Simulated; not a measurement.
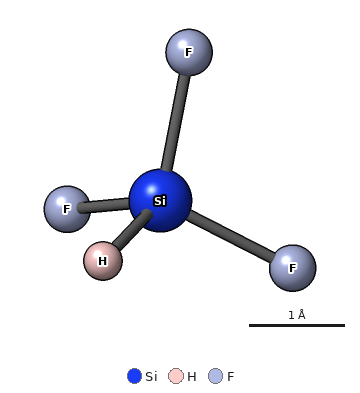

Fig. 1: The structure as given in the input (ball-and-stick view, seen at a tilt). Bond lengths as drawn: F–Si 1.61 Å and H–Si 1.46 Å.

**SiHF₃: molecular dynamics (part 1 of 2)**

The run: molecular dynamics of SiHF₃. Method and program: RKS B3LYP/def2-SVPD.

It belongs to a series of runs on one base structure; here: dynamics from the start.

### Input file
```yaml
crystal:
  periodic: [false, false, false]
  atoms:
    - { symbol: Si, position_ang: [0.000237, 0.0, 0.029095] }
    - { symbol: H, position_ang: [0.000144, 0.0, 1.492036] }
    - { symbol: F, position_ang: [1.505055, 0.0, -0.549674] }
    - { symbol: F, position_ang: [-0.751918, 1.30311, -0.549978] }
    - { symbol: F, position_ang: [-0.751918, -1.30311, -0.549978] }
basis:
  gaussian: { orbitals: def2-SVPD }
hamiltonian:
  xc: b3lyp
md:
  timestep: 0.5
  n_steps: 166
  ensemble: nve
  temperature: 500.0
  initial_velocities: maxwell_boltzmann
  seed: 792446
```

Hardware: 2 threads of Arm Neoverse V1, 24 GiB of memory available, shared host.

Launch command:
```bash
dft run input.yaml --threads 2 --pin off --max-ram 3072MiB --backend cpu --events-out ev --progress --plain --runs-dir out
```

### The program's output
```
Engine: dft, aarch64-unknown-linux-gnu
Functional definition: B3LYP
  parameter a0 = 0.2
  parameter ax = 0.72
  parameter ac = 0.81
  exchange = (1 - a0 - ax)*slater_x + ax*b88_x + a0*exact_x
  correlation = (1 - ac)*vwn_rpa_c + ac*lyp_c
856 factors; their error is unknown
mean field evaluation 1: about -16037.4434 eV, gradient 5.3e1 eV
mean field evaluation 2: about -16029.8702 eV, gradient 9.0e1 eV
mean field evaluation 4: about -16041.6601 eV, gradient 3.8e-1 eV
mean field evaluation 8: about -16041.7575 eV, gradient 2.2e-3 eV
mean field -16041.75754831 eV, -589.5237164067 hartree, gradient 2.1e-5 eV, S^2 0.000000; 0 other end points of the search recorded, 0 dependent functions left out
the calculation of the forces begins
reference -16041.75779814 eV, -589.5237255875 hartree; 21, 21 occupied and 80, 80 virtual orbitals, 856 factors
md step     0: t =     0.00 fs  T =   500.0 K  F+E_penalty+E_count = -16041.75754831 eV  E_kin = 0.193890 eV  conserved = -16041.56365832 eV  (25 SCF iters)
these checks for a lower state are left out or cut short: starts, cluster_reference, orbital_swaps, neighbouring_geometries, increment
856 factors; their error is unknown
mean field evaluation 16: about -16041.6594 eV, gradient 8.2e-4 eV
mean field -16041.75647642 eV, -589.5236770155 hartree, gradient 2.1e-5 eV, S^2 0.000000; 0 other end points of the search recorded, 0 dependent functions left out
the calculation of the forces begins
reference -16041.75672622 eV, -589.5236861953 hartree; 21, 21 occupied and 80, 80 virtual orbitals, 856 factors
md step     1: t =     0.50 fs  T =   497.2 K  F+E_penalty+E_count = -16041.75647642 eV  E_kin = 0.192818 eV  conserved = -16041.56365819 eV  (27 SCF iters)
[... from here on the SCF iterations and repeated set-up lines of each step are left out, up to the last step ...]
md step     2: t =     1.00 fs  T =   489.1 K  F+E_penalty+E_count = -16041.75332209 eV  E_kin = 0.189667 eV  conserved = -16041.56365508 eV  (28 SCF iters)
md step     3: t =     1.50 fs  T =   475.8 K  F+E_penalty+E_count = -16041.74814219 eV  E_kin = 0.184493 eV  conserved = -16041.56364891 eV  (28 SCF iters)
md step     4: t =     2.00 fs  T =   457.5 K  F+E_penalty+E_count = -16041.74104327 eV  E_kin = 0.177404 eV  conserved = -16041.56363958 eV  (28 SCF iters)
md step     5: t =     2.50 fs  T =   434.7 K  F+E_penalty+E_count = -16041.73218274 eV  E_kin = 0.168556 eV  conserved = -16041.56362710 eV  (28 SCF iters)
md step     6: t =     3.00 fs  T =   407.9 K  F+E_penalty+E_count = -16041.72176792 eV  E_kin = 0.158156 eV  conserved = -16041.56361149 eV  (27 SCF iters)
md step     7: t =     3.50 fs  T =   377.7 K  F+E_penalty+E_count = -16041.71005328 eV  E_kin = 0.146460 eV  conserved = -16041.56359344 eV  (28 SCF iters)
md step     8: t =     4.00 fs  T =   344.9 K  F+E_penalty+E_count = -16041.69733321 eV  E_kin = 0.133760 eV  conserved = -16041.56357336 eV  (27 SCF iters)
md step     9: t =     4.50 fs  T =   310.4 K  F+E_penalty+E_count = -16041.68393328 eV  E_kin = 0.120382 eV  conserved = -16041.56355160 eV  (29 SCF iters)
md step    10: t =     5.00 fs  T =   275.1 K  F+E_penalty+E_count = -16041.67019993 eV  E_kin = 0.106671 eV  conserved = -16041.56352941 eV  (28 SCF iters)
md step    11: t =     5.50 fs  T =   239.8 K  F+E_penalty+E_count = -16041.65648666 eV  E_kin = 0.092979 eV  conserved = -16041.56350769 eV  (29 SCF iters)
md step    12: t =     6.00 fs  T =   205.4 K  F+E_penalty+E_count = -16041.64314137 eV  E_kin = 0.079654 eV  conserved = -16041.56348700 eV  (29 SCF iters)
md step    13: t =     6.50 fs  T =   172.8 K  F+E_penalty+E_count = -16041.63049479 eV  E_kin = 0.067027 eV  conserved = -16041.56346800 eV  (29 SCF iters)
md step    14: t =     7.00 fs  T =   142.9 K  F+E_penalty+E_count = -16041.61884979 eV  E_kin = 0.055399 eV  conserved = -16041.56345095 eV  (30 SCF iters)
md step    15: t =     7.50 fs  T =   116.1 K  F+E_penalty+E_count = -16041.60847440 eV  E_kin = 0.045038 eV  conserved = -16041.56343670 eV  (29 SCF iters)
md step    16: t =     8.00 fs  T =    93.3 K  F+E_penalty+E_count = -16041.59959509 eV  E_kin = 0.036170 eV  conserved = -16041.56342518 eV  (29 SCF iters)
md step    17: t =     8.50 fs  T =    74.7 K  F+E_penalty+E_count = -16041.59239521 eV  E_kin = 0.028979 eV  conserved = -16041.56341642 eV  (26 SCF iters)
md step    18: t =     9.00 fs  T =    60.9 K  F+E_penalty+E_count = -16041.58701428 eV  E_kin = 0.023604 eV  conserved = -16041.56341035 eV  (23 SCF iters)
md step    19: t =     9.50 fs  T =    51.9 K  F+E_penalty+E_count = -16041.58354913 eV  E_kin = 0.020142 eV  conserved = -16041.56340678 eV  (23 SCF iters)
md step    20: t =    10.00 fs  T =    48.1 K  F+E_penalty+E_count = -16041.58205591 eV  E_kin = 0.018650 eV  conserved = -16041.56340576 eV  (23 SCF iters)
md step    21: t =    10.50 fs  T =    49.4 K  F+E_penalty+E_count = -16041.58255113 eV  E_kin = 0.019144 eV  conserved = -16041.56340719 eV  (20 SCF iters)
md step    22: t =    11.00 fs  T =    55.7 K  F+E_penalty+E_count = -16041.58501238 eV  E_kin = 0.021601 eV  conserved = -16041.56341111 eV  (23 SCF iters)
md step    23: t =    11.50 fs  T =    66.9 K  F+E_penalty+E_count = -16041.58937723 eV  E_kin = 0.025960 eV  conserved = -16041.56341763 eV  (22 SCF iters)
md step    24: t =    12.00 fs  T =    82.8 K  F+E_penalty+E_count = -16041.59554086 eV  E_kin = 0.032114 eV  conserved = -16041.56342696 eV  (29 SCF iters)
md step    25: t =    12.50 fs  T =   102.9 K  F+E_penalty+E_count = -16041.60335307 eV  E_kin = 0.039914 eV  conserved = -16041.56343925 eV  (28 SCF iters)
md step    26: t =    13.00 fs  T =   126.8 K  F+E_penalty+E_count = -16041.61261588 eV  E_kin = 0.049161 eV  conserved = -16041.56345454 eV  (29 SCF iters)
md step    27: t =    13.50 fs  T =   153.7 K  F+E_penalty+E_count = -16041.62308328 eV  E_kin = 0.059611 eV  conserved = -16041.56347264 eV  (29 SCF iters)
md step    28: t =    14.00 fs  T =   183.0 K  F+E_penalty+E_count = -16041.63446476 eV  E_kin = 0.070971 eV  conserved = -16041.56349332 eV  (29 SCF iters)
md step    29: t =    14.50 fs  T =   213.8 K  F+E_penalty+E_count = -16041.64643217 eV  E_kin = 0.082917 eV  conserved = -16041.56351534 eV  (29 SCF iters)
md step    30: t =    15.00 fs  T =   245.2 K  F+E_penalty+E_count = -16041.65863357 eV  E_kin = 0.095096 eV  conserved = -16041.56353793 eV  (29 SCF iters)
md step    31: t =    15.50 fs  T =   276.3 K  F+E_penalty+E_count = -16041.67070881 eV  E_kin = 0.107149 eV  conserved = -16041.56356017 eV  (29 SCF iters)
md step    32: t =    16.00 fs  T =   306.2 K  F+E_penalty+E_count = -16041.68230748 eV  E_kin = 0.118727 eV  conserved = -16041.56358085 eV  (28 SCF iters)
md step    33: t =    16.50 fs  T =   334.0 K  F+E_penalty+E_count = -16041.69310695 eV  E_kin = 0.129508 eV  conserved = -16041.56359851 eV  (29 SCF iters)
md step    34: t =    17.00 fs  T =   359.0 K  F+E_penalty+E_count = -16041.70282914 eV  E_kin = 0.139216 eV  conserved = -16041.56361277 eV  (29 SCF iters)
md step    35: t =    17.50 fs  T =   380.7 K  F+E_penalty+E_count = -16041.71125090 eV  E_kin = 0.147627 eV  conserved = -16041.56362360 eV  (29 SCF iters)
md step    36: t =    18.00 fs  T =   398.6 K  F+E_penalty+E_count = -16041.71820851 eV  E_kin = 0.154578 eV  conserved = -16041.56363037 eV  (29 SCF iters)
md step    37: t =    18.50 fs  T =   412.5 K  F+E_penalty+E_count = -16041.72359936 eV  E_kin = 0.159966 eV  conserved = -16041.56363364 eV  (26 SCF iters)
md step    38: t =    19.00 fs  T =   422.3 K  F+E_penalty+E_count = -16041.72737546 eV  E_kin = 0.163741 eV  conserved = -16041.56363400 eV  (28 SCF iters)
md step    39: t =    19.50 fs  T =   427.8 K  F+E_penalty+E_count = -16041.72953447 eV  E_kin = 0.165902 eV  conserved = -16041.56363213 eV  (28 SCF iters)
md step    40: t =    20.00 fs  T =   429.3 K  F+E_penalty+E_count = -16041.73010853 eV  E_kin = 0.166480 eV  conserved = -16041.56362869 eV  (27 SCF iters)
md step    41: t =    20.50 fs  T =   426.9 K  F+E_penalty+E_count = -16041.72915273 eV  E_kin = 0.165529 eV  conserved = -16041.56362398 eV  (28 SCF iters)
md step    42: t =    21.00 fs  T =   420.6 K  F+E_penalty+E_count = -16041.72673630 eV  E_kin = 0.163117 eV  conserved = -16041.56361908 eV  (28 SCF iters)
md step    43: t =    21.50 fs  T =   410.9 K  F+E_penalty+E_count = -16041.72293324 eV  E_kin = 0.159320 eV  conserved = -16041.56361355 eV  (27 SCF iters)
md step    44: t =    22.00 fs  T =   397.7 K  F+E_penalty+E_count = -16041.71782095 eV  E_kin = 0.154213 eV  conserved = -16041.56360787 eV  (28 SCF iters)
md step    45: t =    22.50 fs  T =   381.3 K  F+E_penalty+E_count = -16041.71147868 eV  E_kin = 0.147877 eV  conserved = -16041.56360193 eV  (28 SCF iters)
md step    46: t =    23.00 fs  T =   362.1 K  F+E_penalty+E_count = -16041.70399113 eV  E_kin = 0.140396 eV  conserved = -16041.56359516 eV  (27 SCF iters)
md step    47: t =    23.50 fs  T =   340.1 K  F+E_penalty+E_count = -16041.69545503 eV  E_kin = 0.131868 eV  conserved = -16041.56358711 eV  (28 SCF iters)
md step    48: t =    24.00 fs  T =   315.7 K  F+E_penalty+E_count = -16041.68598644 eV  E_kin = 0.122409 eV  conserved = -16041.56357737 eV  (28 SCF iters)
md step    49: t =    24.50 fs  T =   289.2 K  F+E_penalty+E_count = -16041.67572805 eV  E_kin = 0.112162 eV  conserved = -16041.56356561 eV  (29 SCF iters)
md step    50: t =    25.00 fs  T =   261.2 K  F+E_penalty+E_count = -16041.66485467 eV  E_kin = 0.101303 eV  conserved = -16041.56355167 eV  (29 SCF iters)
md step    51: t =    25.50 fs  T =   232.2 K  F+E_penalty+E_count = -16041.65357553 eV  E_kin = 0.090040 eV  conserved = -16041.56353576 eV  (29 SCF iters)
md step    52: t =    26.00 fs  T =   202.7 K  F+E_penalty+E_count = -16041.64213205 eV  E_kin = 0.078614 eV  conserved = -16041.56351845 eV  (29 SCF iters)
md step    53: t =    26.50 fs  T =   173.5 K  F+E_penalty+E_count = -16041.63079055 eV  E_kin = 0.067290 eV  conserved = -16041.56350039 eV  (29 SCF iters)
md step    54: t =    27.00 fs  T =   145.3 K  F+E_penalty+E_count = -16041.61983119 eV  E_kin = 0.056349 eV  conserved = -16041.56348249 eV  (29 SCF iters)
md step    55: t =    27.50 fs  T =   118.8 K  F+E_penalty+E_count = -16041.60953342 eV  E_kin = 0.046068 eV  conserved = -16041.56346572 eV  (29 SCF iters)
md step    56: t =    28.00 fs  T =    94.7 K  F+E_penalty+E_count = -16041.60016052 eV  E_kin = 0.036710 eV  conserved = -16041.56345098 eV  (26 SCF iters)
md step    57: t =    28.50 fs  T =    73.5 K  F+E_penalty+E_count = -16041.59194520 eV  E_kin = 0.028506 eV  conserved = -16041.56343895 eV  (29 SCF iters)
md step    58: t =    29.00 fs  T =    55.8 K  F+E_penalty+E_count = -16041.58507845 eV  E_kin = 0.021648 eV  conserved = -16041.56343002 eV  (28 SCF iters)
md step    59: t =    29.50 fs  T =    42.0 K  F+E_penalty+E_count = -16041.57970283 eV  E_kin = 0.016279 eV  conserved = -16041.56342427 eV  (29 SCF iters)
md step    60: t =    30.00 fs  T =    32.2 K  F+E_penalty+E_count = -16041.57591094 eV  E_kin = 0.012489 eV  conserved = -16041.56342148 eV  (23 SCF iters)
md step    61: t =    30.50 fs  T =    26.6 K  F+E_penalty+E_count = -16041.57374833 eV  E_kin = 0.010327 eV  conserved = -16041.56342124 eV  (23 SCF iters)
md step    62: t =    31.00 fs  T =    25.3 K  F+E_penalty+E_count = -16041.57321973 eV  E_kin = 0.009797 eV  conserved = -16041.56342306 eV  (23 SCF iters)
md step    63: t =    31.50 fs  T =    28.0 K  F+E_penalty+E_count = -16041.57429672 eV  E_kin = 0.010870 eV  conserved = -16041.56342647 eV  (23 SCF iters)
md step    64: t =    32.00 fs  T =    34.8 K  F+E_penalty+E_count = -16041.57692529 eV  E_kin = 0.013494 eV  conserved = -16041.56343109 eV  (23 SCF iters)
md step    65: t =    32.50 fs  T =    45.4 K  F+E_penalty+E_count = -16041.58103178 eV  E_kin = 0.017595 eV  conserved = -16041.56343671 eV  (23 SCF iters)
md step    66: t =    33.00 fs  T =    59.5 K  F+E_penalty+E_count = -16041.58652665 eV  E_kin = 0.023083 eV  conserved = -16041.56344334 eV  (23 SCF iters)
md step    67: t =    33.50 fs  T =    77.0 K  F+E_penalty+E_count = -16041.59330533 eV  E_kin = 0.029854 eV  conserved = -16041.56345089 eV  (29 SCF iters)
md step    68: t =    34.00 fs  T =    97.4 K  F+E_penalty+E_count = -16041.60124831 eV  E_kin = 0.037788 eV  conserved = -16041.56345989 eV  (29 SCF iters)
md step    69: t =    34.50 fs  T =   120.6 K  F+E_penalty+E_count = -16041.61021748 eV  E_kin = 0.046748 eV  conserved = -16041.56346982 eV  (29 SCF iters)
md step    70: t =    35.00 fs  T =   145.9 K  F+E_penalty+E_count = -16041.62005607 eV  E_kin = 0.056575 eV  conserved = -16041.56348108 eV  (29 SCF iters)
md step    71: t =    35.50 fs  T =   173.0 K  F+E_penalty+E_count = -16041.63058618 eV  E_kin = 0.067092 eV  conserved = -16041.56349393 eV  (29 SCF iters)
md step    72: t =    36.00 fs  T =   201.4 K  F+E_penalty+E_count = -16041.64160822 eV  E_kin = 0.078101 eV  conserved = -16041.56350771 eV  (29 SCF iters)
md step    73: t =    36.50 fs  T =   230.5 K  F+E_penalty+E_count = -16041.65290460 eV  E_kin = 0.089382 eV  conserved = -16041.56352238 eV  (29 SCF iters)
md step    74: t =    37.00 fs  T =   259.7 K  F+E_penalty+E_count = -16041.66424297 eV  E_kin = 0.100705 eV  conserved = -16041.56353755 eV  (29 SCF iters)
md step    75: t =    37.50 fs  T =   288.4 K  F+E_penalty+E_count = -16041.67538272 eV  E_kin = 0.111830 eV  conserved = -16041.56355276 eV  (29 SCF iters)
md step    76: t =    38.00 fs  T =   315.9 K  F+E_penalty+E_count = -16041.68608237 eV  E_kin = 0.122515 eV  conserved = -16041.56356746 eV  (26 SCF iters)
md step    77: t =    38.50 fs  T =   341.8 K  F+E_penalty+E_count = -16041.69610792 eV  E_kin = 0.132527 eV  conserved = -16041.56358120 eV  (29 SCF iters)
md step    78: t =    39.00 fs  T =   365.3 K  F+E_penalty+E_count = -16041.70524046 eV  E_kin = 0.141647 eV  conserved = -16041.56359351 eV  (28 SCF iters)
md step    79: t =    39.50 fs  T =   386.0 K  F+E_penalty+E_count = -16041.71328309 eV  E_kin = 0.149679 eV  conserved = -16041.56360404 eV  (29 SCF iters)
md step    80: t =    40.00 fs  T =   403.5 K  F+E_penalty+E_count = -16041.72006633 eV  E_kin = 0.156453 eV  conserved = -16041.56361300 eV  (28 SCF iters)
md step    81: t =    40.50 fs  T =   417.3 K  F+E_penalty+E_count = -16041.72544990 eV  E_kin = 0.161830 eV  conserved = -16041.56361985 eV  (28 SCF iters)
md step    82: t =    41.00 fs  T =   427.3 K  F+E_penalty+E_count = -16041.72932559 eV  E_kin = 0.165701 eV  conserved = -16041.56362486 eV  (28 SCF iters)
md step    83: t =    41.50 fs  T =   433.2 K  F+E_penalty+E_count = -16041.73161599 eV  E_kin = 0.167988 eV  conserved = -16041.56362777 eV  (28 SCF iters)
md step    84: t =    42.00 fs  T =   434.9 K  F+E_penalty+E_count = -16041.73227548 eV  E_kin = 0.168646 eV  conserved = -16041.56362914 eV  (28 SCF iters)
md step    85: t =    42.50 fs  T =   432.4 K  F+E_penalty+E_count = -16041.73128833 eV  E_kin = 0.167660 eV  conserved = -16041.56362870 eV  (28 SCF iters)
md step    86: t =    43.00 fs  T =   425.6 K  F+E_penalty+E_count = -16041.72867041 eV  E_kin = 0.165044 eV  conserved = -16041.56362628 eV  (28 SCF iters)
md step    87: t =    43.50 fs  T =   414.8 K  F+E_penalty+E_count = -16041.72447068 eV  E_kin = 0.160849 eV  conserved = -16041.56362178 eV  (28 SCF iters)
md step    88: t =    44.00 fs  T =   400.1 K  F+E_penalty+E_count = -16041.71877291 eV  E_kin = 0.155158 eV  conserved = -16041.56361466 eV  (28 SCF iters)
md step    89: t =    44.50 fs  T =   381.9 K  F+E_penalty+E_count = -16041.71169922 eV  E_kin = 0.148094 eV  conserved = -16041.56360558 eV  (28 SCF iters)
md step    90: t =    45.00 fs  T =   360.6 K  F+E_penalty+E_count = -16041.70340858 eV  E_kin = 0.139815 eV  conserved = -16041.56359406 eV  (27 SCF iters)
md step    91: t =    45.50 fs  T =   336.6 K  F+E_penalty+E_count = -16041.69409744 eV  E_kin = 0.130517 eV  conserved = -16041.56358040 eV  (28 SCF iters)
md step    92: t =    46.00 fs  T =   310.6 K  F+E_penalty+E_count = -16041.68399520 eV  E_kin = 0.120430 eV  conserved = -16041.56356497 eV  (28 SCF iters)
md step    93: t =    46.50 fs  T =   283.2 K  F+E_penalty+E_count = -16041.67335771 eV  E_kin = 0.109809 eV  conserved = -16041.56354834 eV  (28 SCF iters)
md step    94: t =    47.00 fs  T =   255.1 K  F+E_penalty+E_count = -16041.66245825 eV  E_kin = 0.098927 eV  conserved = -16041.56353115 eV  (29 SCF iters)
md step    95: t =    47.50 fs  T =   227.1 K  F+E_penalty+E_count = -16041.65157675 eV  E_kin = 0.088063 eV  conserved = -16041.56351389 eV  (26 SCF iters)
md step    96: t =    48.00 fs  T =   199.8 K  F+E_penalty+E_count = -16041.64098950 eV  E_kin = 0.077492 eV  conserved = -16041.56349765 eV  (29 SCF iters)
md step    97: t =    48.50 fs  T =   174.0 K  F+E_penalty+E_count = -16041.63095744 eV  E_kin = 0.067475 eV  conserved = -16041.56348280 eV  (29 SCF iters)
md step    98: t =    49.00 fs  T =   150.2 K  F+E_penalty+E_count = -16041.62171799 eV  E_kin = 0.058248 eV  conserved = -16041.56346949 eV  (29 SCF iters)
md step    99: t =    49.50 fs  T =   129.0 K  F+E_penalty+E_count = -16041.61347944 eV  E_kin = 0.050021 eV  conserved = -16041.56345849 eV  (29 SCF iters)
md step   100: t =    50.00 fs  T =   110.8 K  F+E_penalty+E_count = -16041.60641599 eV  E_kin = 0.042966 eV  conserved = -16041.56344959 eV  (29 SCF iters)
md step   101: t =    50.50 fs  T =    96.0 K  F+E_penalty+E_count = -16041.60066817 eV  E_kin = 0.037225 eV  conserved = -16041.56344270 eV  (29 SCF iters)
md step   102: t =    51.00 fs  T =    84.9 K  F+E_penalty+E_count = -16041.59634450 eV  E_kin = 0.032907 eV  conserved = -16041.56343761 eV  (29 SCF iters)
md step   103: t =    51.50 fs  T =    77.6 K  F+E_penalty+E_count = -16041.59352508 eV  E_kin = 0.030091 eV  conserved = -16041.56343406 eV  (29 SCF iters)
md step   104: t =    52.00 fs  T =    74.4 K  F+E_penalty+E_count = -16041.59226564 eV  E_kin = 0.028834 eV  conserved = -16041.56343175 eV  (29 SCF iters)
md step   105: t =    52.50 fs  T =    75.2 K  F+E_penalty+E_count = -16041.59260174 eV  E_kin = 0.029171 eV  conserved = -16041.56343107 eV  (23 SCF iters)
md step   106: t =    53.00 fs  T =    80.2 K  F+E_penalty+E_count = -16041.59454844 eV  E_kin = 0.031117 eV  conserved = -16041.56343134 eV  (23 SCF iters)
md step   107: t =    53.50 fs  T =    89.4 K  F+E_penalty+E_count = -16041.59810125 eV  E_kin = 0.034668 eV  conserved = -16041.56343317 eV  (23 SCF iters)
md step   108: t =    54.00 fs  T =   102.6 K  F+E_penalty+E_count = -16041.60323012 eV  E_kin = 0.039793 eV  conserved = -16041.56343701 eV  (29 SCF iters)
md step   109: t =    54.50 fs  T =   119.7 K  F+E_penalty+E_count = -16041.60987242 eV  E_kin = 0.046429 eV  conserved = -16041.56344340 eV  (29 SCF iters)
md step   110: t =    55.00 fs  T =   140.5 K  F+E_penalty+E_count = -16041.61792460 eV  E_kin = 0.054471 eV  conserved = -16041.56345340 eV  (29 SCF iters)
md step   111: t =    55.50 fs  T =   164.4 K  F+E_penalty+E_count = -16041.62723227 eV  E_kin = 0.063766 eV  conserved = -16041.56346659 eV  (29 SCF iters)
md step   112: t =    56.00 fs  T =   191.1 K  F+E_penalty+E_count = -16041.63758714 eV  E_kin = 0.074104 eV  conserved = -16041.56348297 eV  (29 SCF iters)
md step   113: t =    56.50 fs  T =   219.8 K  F+E_penalty+E_count = -16041.64872690 eV  E_kin = 0.085225 eV  conserved = -16041.56350239 eV  (29 SCF iters)
md step   114: t =    57.00 fs  T =   249.7 K  F+E_penalty+E_count = -16041.66034203 eV  E_kin = 0.096818 eV  conserved = -16041.56352396 eV  (26 SCF iters)
md step   115: t =    57.50 fs  T =   279.9 K  F+E_penalty+E_count = -16041.67209020 eV  E_kin = 0.108544 eV  conserved = -16041.56354648 eV  (29 SCF iters)
md step   116: t =    58.00 fs  T =   309.6 K  F+E_penalty+E_count = -16041.68361591 eV  E_kin = 0.120048 eV  conserved = -16041.56356826 eV  (29 SCF iters)
md step   117: t =    58.50 fs  T =   337.8 K  F+E_penalty+E_count = -16041.69457422 eV  E_kin = 0.130986 eV  conserved = -16041.56358839 eV  (29 SCF iters)
md step   118: t =    59.00 fs  T =   363.7 K  F+E_penalty+E_count = -16041.70465175 eV  E_kin = 0.141046 eV  conserved = -16041.56360542 eV  (28 SCF iters)
md step   119: t =    59.50 fs  T =   386.7 K  F+E_penalty+E_count = -16041.71358651 eV  E_kin = 0.149968 eV  conserved = -16041.56361860 eV  (28 SCF iters)
md step   120: t =    60.00 fs  T =   406.3 K  F+E_penalty+E_count = -16041.72117966 eV  E_kin = 0.157553 eV  conserved = -16041.56362714 eV  (28 SCF iters)
md step   121: t =    60.50 fs  T =   422.1 K  F+E_penalty+E_count = -16041.72730204 eV  E_kin = 0.163670 eV  conserved = -16041.56363188 eV  (28 SCF iters)
md step   122: t =    61.00 fs  T =   433.9 K  F+E_penalty+E_count = -16041.73188934 eV  E_kin = 0.168256 eV  conserved = -16041.56363301 eV  (28 SCF iters)
md step   123: t =    61.50 fs  T =   441.8 K  F+E_penalty+E_count = -16041.73493434 eV  E_kin = 0.171303 eV  conserved = -16041.56363134 eV  (28 SCF iters)
```

Cost: the B3LYP/def2-SVPD dynamics run behind this (5 atoms in its input) needed 5.1 min of wall time on 2 threads of Arm Neoverse V1. The machine was shared, and the program was a development build.
